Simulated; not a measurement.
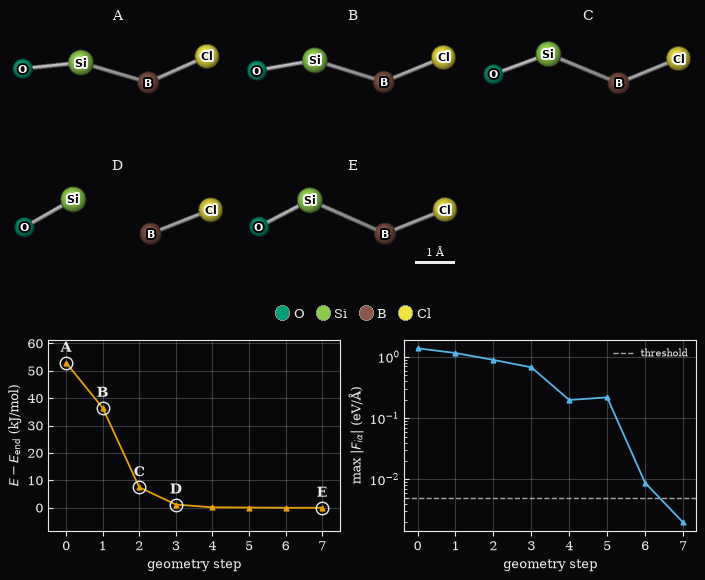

Frames of a relaxation of BSiOCl, marked on the history of the run. The picture is a ball-and-stick view, seen from a free direction.

All numbers below come from an electronic-structure code, RKS PBE0-D4/def2-TZVP.

The input:
```yaml
crystal:
  periodic: [false, false, false]
  atoms:
    - {symbol: O, position_ang: [1.478000, -0.705530, 1.723210]}
    - {symbol: Si, position_ang: [0.601700, -0.108470, 0.649650]}
    - {symbol: B, position_ang: [-0.716410, -0.180270, -0.666630]}
    - {symbol: Cl, position_ang: [-1.363280, 0.994270, -1.706230]}
basis:
  gaussian: {orbitals: def2-TZVP}
hamiltonian: {xc: pbe0, dispersion: d4}
relax: {f_tol: 0.005, max_steps: 200}
```

Command:
```bash
dft run in.yaml --threads 2 --pin off --events-out ev --progress --plain --max-ram 4352MiB
```

Question: What happens along the run?

Answer: After 7 geometry steps the energy has fallen by 52.9 kJ/mol. Largest force component: 1.4 eV/Å at the start, 0.002 eV/Å at the end. The atom that moves furthest after the best rigid fit is Si2 (0.42 Å). Largest moves by element: Si 0.42 Å, O 0.25 Å, Cl 0.13 Å, B 0.06 Å. Some distances before and after: Si2–B3 1.864 → 2.224 Å, O1–Si2 1.509 → 1.520 Å. Among the angles between lasting bonds that change: O1–Si2–B3 153.9° → 120.2°, Si2–B3–Cl4 132.5° → 126.8°. From step 0 to 1: Si2 moves most (0.08 Å), energy −16.5 kJ/mol. From step 1 to 2: Si2 moves most (0.20 Å), energy −29.0 kJ/mol. From step 2 to 3: Si2 moves most (0.20 Å), energy −6.31 kJ/mol. From step 3 to 7: Si2 moves most (0.05 Å), energy −1.17 kJ/mol.

```tsv
step	E − E(0), kJ/mol	largest force component, eV/Å
0	0.00	1.3852
1	-16.46	1.1613
2	-45.45	0.8951
3	-51.77	0.6781
4	-52.77	0.1986
5	-52.84	0.2188
6	-52.93	0.0088
7	-52.93	0.0020
```

Time and hardware: the PBE0-D4/def2-TZVP relaxation behind this (4 atoms in its input) took 18 s on 2 threads of Arm Neoverse V2. The host was shared, and the program was a development build.
